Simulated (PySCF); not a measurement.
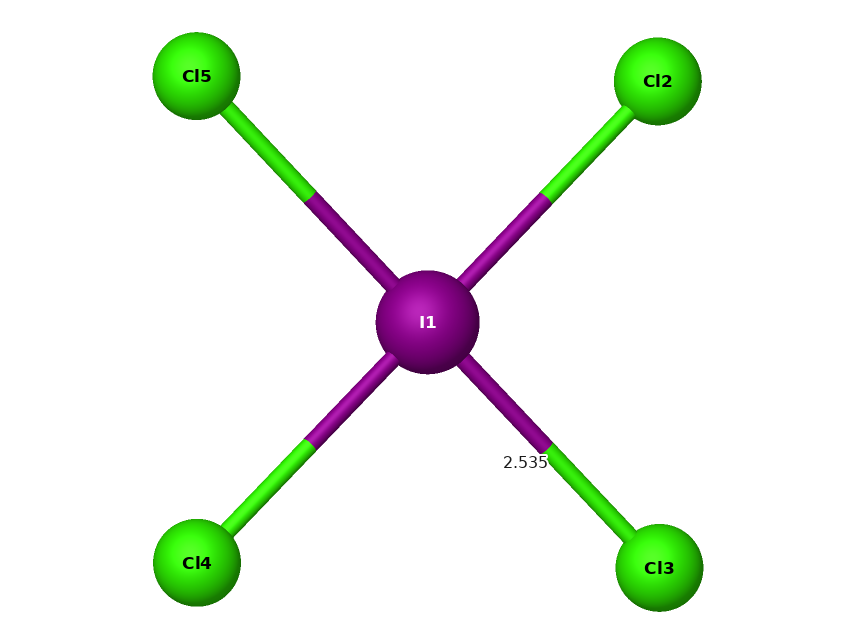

Bond lengths are marked in Å; every bond is drawn as one stick. Charge −1, singlet. Computed geometry: PBE0-D3(BJ)/def2-SVP optimisation. No frequency run is at hand to confirm it as a minimum.

**Assign a bond order to each marked bond.**

I1–Cl3 single. This is one Lewis structure.

**Write the SMILES.**

Cl[I-](Cl)(Cl)Cl

Time and hardware: the PBE0-D3(BJ)/def2-SVP geometry optimisation behind this (5 atoms in its input) needed 12 s of wall time on one thread (processor not recorded).
